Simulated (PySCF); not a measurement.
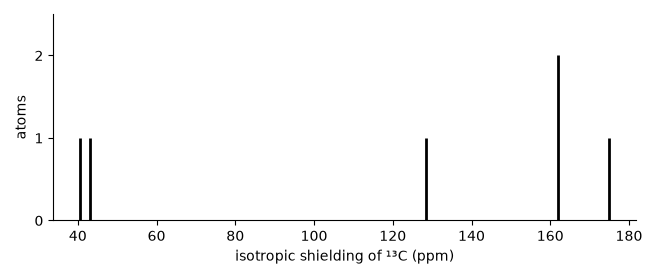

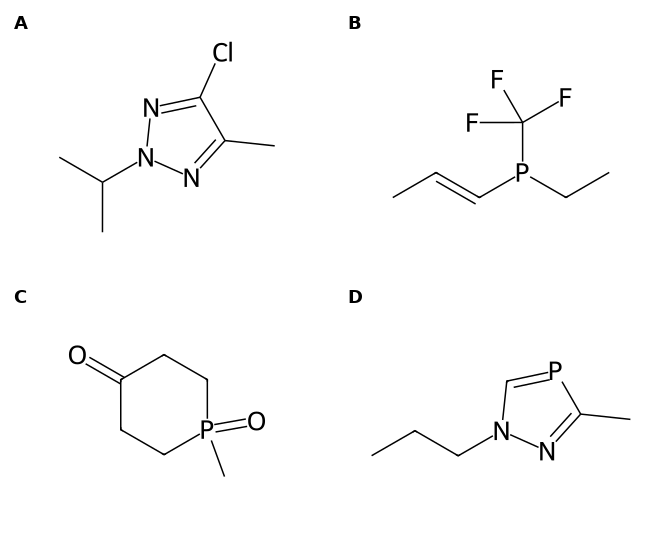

The sticks are computed shieldings of one of the molecules, for one fixed geometry (GFN2-xTB) with near-equal lines merged to their mean. Low shielding means a high chemical shift. Method: GIAO PBE0/pcSseg-1 NMR shielding, non-relativistic, gas phase (PySCF 2.14.0).

Question: Match the spectrum to a structure.

Answer: A, `Cc1nn(C(C)C)nc1Cl`. Its 6 C atoms give lines at 40.5, 43.0, 128.5, 161.9 (2 atoms), 175.0 ppm.

The geometry is semi-empirical. Around P such bond lengths and angles can be off by a tenth of an ångström or more and by several degrees, and values that hang on the shape move with them.

Timing: 4 timed runs behind this (PBE0/pcSseg-1 NMR shielding; inputs of 20 atoms) took 39 to 45 s of wall time each, on one thread of Arm Neoverse V1 or Arm Neoverse V2. The hosts were shared with other jobs.
